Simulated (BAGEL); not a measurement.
# PBE0/cc-pVDZ (density fitting with qzvpp-jkfit) run of CH6BNO (SMILES NCBO)

What is the energy change on altering one bond length of CH6BNO at PBE0/cc-pVDZ (density fitting with qzvpp-jkfit)? 

The results are computed with BAGEL 1.2.2.

1 further run of the same task is left out (set aside as unsound or not needed).

**1. The structure to begin with**

The species is CH6BNO (10 atoms), meant as a singlet with charge 0. SMILES: `NCBO`. The shape is that of a PBE0-D4/def2-TZVP optimisation. This is a higher conformer, about 21 kJ/mol above the lowest found by a separate search.

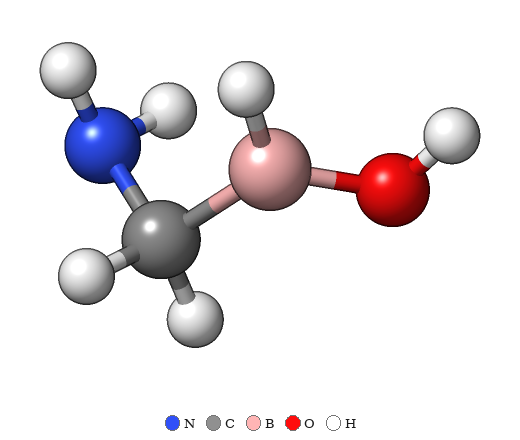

The structure, seen from a chosen angle (nitrogen blue, carbon grey, boron pink, oxygen red, hydrogen white).

**2. The energy at PBE0/cc-pVDZ (density fitting with qzvpp-jkfit)**

input.json reads:

```json
{ "bagel" : [

{
  "title" : "molecule",
  "basis" : "cc-pvdz.json",
  "df_basis" : "qzvpp-jkfit",
  "angstrom" : "true",
  "geometry" : [
    { "atom" : "N", "xyz" : [   -1.414000,   -0.250000,   -0.623800 ] },
    { "atom" : "C", "xyz" : [   -0.269700,   -0.840100,    0.108200 ] },
    { "atom" : "B", "xyz" : [    0.693000,    0.337600,    0.484300 ] },
    { "atom" : "O", "xyz" : [    1.835400,    0.517600,   -0.226100 ] },
    { "atom" : "H", "xyz" : [   -1.090500,    0.234300,   -1.453200 ] },
    { "atom" : "H", "xyz" : [   -1.888600,    0.437000,   -0.048900 ] },
    { "atom" : "H", "xyz" : [    0.199100,   -1.587200,   -0.538100 ] },
    { "atom" : "H", "xyz" : [   -0.666000,   -1.375000,    0.975500 ] },
    { "atom" : "H", "xyz" : [    0.378300,    1.154100,    1.316700 ] },
    { "atom" : "H", "xyz" : [    2.306200,    1.320700,    0.008300 ] }
  ]
},
{ "title" : "ks", "xc_func" : "pbe0" },
{ "title" : "print", "file" : "orbitals.molden", "orbitals" : "true" }

]}
```

The basis set cc-pVDZ is read from a file made from the Basis Set Exchange's data (not shown).

Command:

```bash
$ BAGEL_NUM_THREADS=1 BAGEL input.json > input.out
```

What it wrote:

```text
* using 1 threads per process

  ===============================================================
  ===============================================================

  *** Geometry ***

  { "atom" : "N", "xyz" : [     -2.672073,     -0.472432,     -1.178811 ] },
  { "atom" : "C", "xyz" : [     -0.509659,     -1.587559,      0.204468 ] },
  { "atom" : "B", "xyz" : [      1.309580,      0.637972,      0.915194 ] },
  { "atom" : "O", "xyz" : [      3.468403,      0.978122,     -0.427267 ] },
  { "atom" : "H", "xyz" : [     -2.060746,      0.442763,     -2.746150 ] },
  { "atom" : "H", "xyz" : [     -3.568937,      0.825810,     -0.092408 ] },
  { "atom" : "H", "xyz" : [      0.376244,     -2.999373,     -1.016862 ] },
  { "atom" : "H", "xyz" : [     -1.258558,     -2.598373,      1.843428 ] },
  { "atom" : "H", "xyz" : [      0.714883,      2.180933,      2.488202 ] },
  { "atom" : "H", "xyz" : [      4.358086,      2.495761,      0.015685 ] },

  Number of auxiliary basis functions:      412

  Since a DF basis is specified, we compute 2- and 3-index integrals:
    o Being stored without compression. Storage requirement is 0.024 GB

  Number of basis functions:       86
  Number of electrons      :       32

    * METHOD: MOLECULE                             0.17

  *** Kohn-Sham DFT ***

    * Removing 18986 points whose weight is below 1.00e-10
    * Grid points: 130074

  === Nuclear Repulsion ===
   113.7116523816

       - DIIS with orbital gradients will be used.

  === KS iteration (pbe0 / cc-pvdz.json) ===
      0       -171.55170475          0.09650992           0.37
      1       -165.70362767          0.16620927           0.36
      2       -178.35891593          0.11698002           0.36
      3       -192.44776318          0.07950094           0.36
      4       -195.63163300          0.03781234           0.36
      5       -196.22905525          0.01631407           0.35
      6       -196.30824414          0.00930534           0.34
      7       -196.34722028          0.00401021           0.31
      8       -196.35309302          0.00208378           0.31
      9       -196.35506895          0.00033759           0.31
     10       -196.35512394          0.00007906           0.32
     11       -196.35512654          0.00003920           0.32
     12       -196.35512735          0.00000439           0.32
     13       -196.35512736          0.00000229           0.35
     14       -196.35512737          0.00000116           0.33
     15       -196.35512737          0.00000042           0.33
     16       -196.35512737          0.00000022           0.34
     17       -196.35512737          0.00000005           0.33
     18       -196.35512737          0.00000002           0.32
     19       -196.35512737          0.00000000           0.32
    * SCF iteration converged.

    * Permanent dipole moment:
           (   -0.360179,    -0.731169,    -0.155681) a.u.

    * METHOD: KS                                   7.51

    * METHOD: PRINT                                0.01

  ===============================================================
```

Wall time 8.1 s (1 thread of Intel Xeon 6975P-C (Granite Rapids), shared host); peak memory 0.49 GiB.

**3. The distorted shape**

input.json reads:

```json
{ "bagel": [

{
  "title": "molecule",
  "basis": "cc-pvdz.json",
  "df_basis": "qzvpp-jkfit",
  "angstrom": true,
  "geometry": [
    { "atom": "N", "xyz": [      -1.462531,      -0.322655,      -0.499374 ] },
    { "atom": "C", "xyz": [      -0.318231,      -0.912755,       0.232626 ] },
    { "atom": "B", "xyz": [       0.644469,       0.264945,       0.608726 ] },
    { "atom": "O", "xyz": [       1.786869,       0.444945,      -0.101674 ] },
    { "atom": "H", "xyz": [      -1.090500,       0.234300,      -1.453200 ] },
    { "atom": "H", "xyz": [      -1.937131,       0.364345,       0.075526 ] },
    { "atom": "H", "xyz": [       0.150569,      -1.659855,      -0.413674 ] },
    { "atom": "H", "xyz": [      -0.714531,      -1.447655,       1.099926 ] },
    { "atom": "H", "xyz": [       0.329769,       1.081445,       1.441126 ] },
    { "atom": "H", "xyz": [       2.257669,       1.248045,       0.132726 ] }
  ]
},

{
  "title": "ks",
  "xc_func": "pbe0"
},

{
  "title": "print",
  "file": "orbitals.molden",
  "orbitals": true
}

]}
```

The basis set cc-pVDZ is read from a file made from the Basis Set Exchange's data (not shown).

Command:

```bash
$ BAGEL_NUM_THREADS=1 BAGEL input.json > input.out
```

What it wrote:

```text
* using 1 threads per process

  ===============================================================
  ===============================================================

  *** Geometry ***

  { "atom" : "N", "xyz" : [     -2.763783,     -0.609730,     -0.943680 ] },
  { "atom" : "C", "xyz" : [     -0.601369,     -1.724857,      0.439599 ] },
  { "atom" : "B", "xyz" : [      1.217870,      0.500673,      1.150325 ] },
  { "atom" : "O", "xyz" : [      3.376693,      0.840824,     -0.192136 ] },
  { "atom" : "H", "xyz" : [     -2.060746,      0.442763,     -2.746150 ] },
  { "atom" : "H", "xyz" : [     -3.660647,      0.688512,      0.142723 ] },
  { "atom" : "H", "xyz" : [      0.284534,     -3.136671,     -0.781731 ] },
  { "atom" : "H", "xyz" : [     -1.350268,     -2.735671,      2.078559 ] },
  { "atom" : "H", "xyz" : [      0.623173,      2.043635,      2.723333 ] },
  { "atom" : "H", "xyz" : [      4.266376,      2.358463,      0.250816 ] },

  Number of auxiliary basis functions:      412

  Since a DF basis is specified, we compute 2- and 3-index integrals:
    o Being stored without compression. Storage requirement is 0.024 GB

  Number of basis functions:       86
  Number of electrons      :       32

    * METHOD: MOLECULE                             0.15

  *** Kohn-Sham DFT ***

    * Removing 18815 points whose weight is below 1.00e-10
    * Grid points: 130245

  === Nuclear Repulsion ===
   113.0906418880

       - DIIS with orbital gradients will be used.

  === KS iteration (pbe0 / cc-pvdz.json) ===
      0       -171.61527159          0.09579505           0.43
      1       -165.89508173          0.16372646           0.32
      2       -178.14026880          0.11543001           0.31
      3       -192.07926915          0.08390307           0.31
      4       -195.64663523          0.03684543           0.31
      5       -196.13409363          0.02082306           0.35
      6       -196.28689818          0.01019793           0.41
      7       -196.32844661          0.00534204           0.40
      8       -196.34035041          0.00213020           0.39
      9       -196.34237544          0.00040219           0.33
     10       -196.34245596          0.00010839           0.40
     11       -196.34246195          0.00004077           0.32
     12       -196.34246281          0.00000732           0.33
     13       -196.34246282          0.00000727           0.49
     14       -196.34246285          0.00000123           0.43
     15       -196.34246285          0.00000076           0.32
     16       -196.34246285          0.00000029           0.32
     17       -196.34246285          0.00000010           0.36
     18       -196.34246285          0.00000003           0.39
     19       -196.34246285          0.00000001           0.38
    * SCF iteration converged.

    * Permanent dipole moment:
           (   -0.361911,    -0.722633,    -0.161891) a.u.

    * METHOD: KS                                   7.97

    * METHOD: PRINT                                0.01

  ===============================================================
```

Wall time 8.4 s (1 thread of Intel Xeon 6975P-C (Granite Rapids), shared host); peak memory 0.49 GiB.

**4. Results**

Level: PBE0/cc-pVDZ (density fitting with qzvpp-jkfit).

| quantity | value |
| --- | --- |
| first shape: total energy | -196.35513 Eh |
| first shape: dipole moment | 2.11 D |
| first shape: HOMO energy | -6.28 eV |
| first shape: LUMO energy | 0.28 eV |
| first shape: HOMO–LUMO gap | 6.56 eV |
| distorted shape: total energy | -196.34246 Eh |
| distorted shape: dipole moment | 2.10 D |
| distorted shape: HOMO energy | -6.26 eV |
| distorted shape: LUMO energy | 0.26 eV |
| distorted shape: HOMO–LUMO gap | 6.53 eV |
| energy change with the N1–H5 bond stretched from 1.013 to 1.165 Å | 0.345 eV |

**Reading.** With the N1–H5 bond stretched from 1.013 to 1.165 Å the energy rises by 0.34 eV (33.3 kJ/mol). The first shape isn't relaxed at this level, so the change isn't measured from a minimum.
